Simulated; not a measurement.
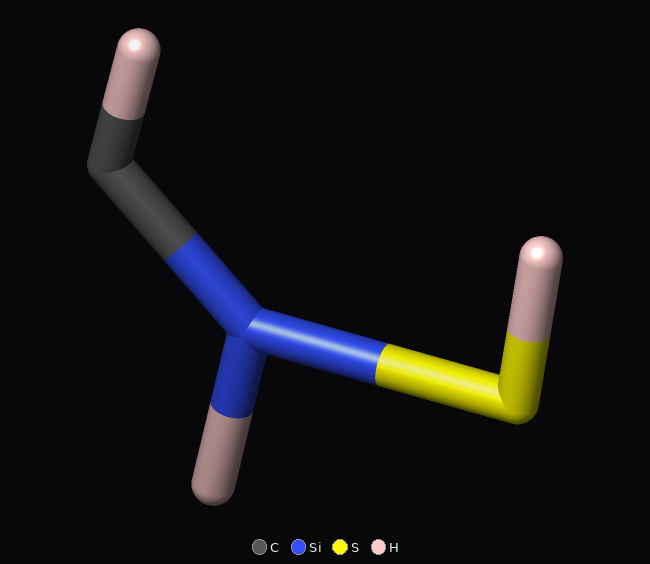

State: charge −1, singlet. The geometry was computed by an optimisation with PBE0-D4/def2-TZVPD. No frequency run is at hand to confirm it as a minimum. Level of theory: RHF-CCSD(T), frozen core/def2-TZVPPD.

Computed properties:

The species is CH3SSi(-).
- T1 diagnostic: 0.022

Cost: the CCSD(T)/def2-TZVPPD run behind this (6 atoms in its input) took 32 s of wall time on 2 threads of Arm Neoverse V1. The host was shared with other jobs. The program was a development build.
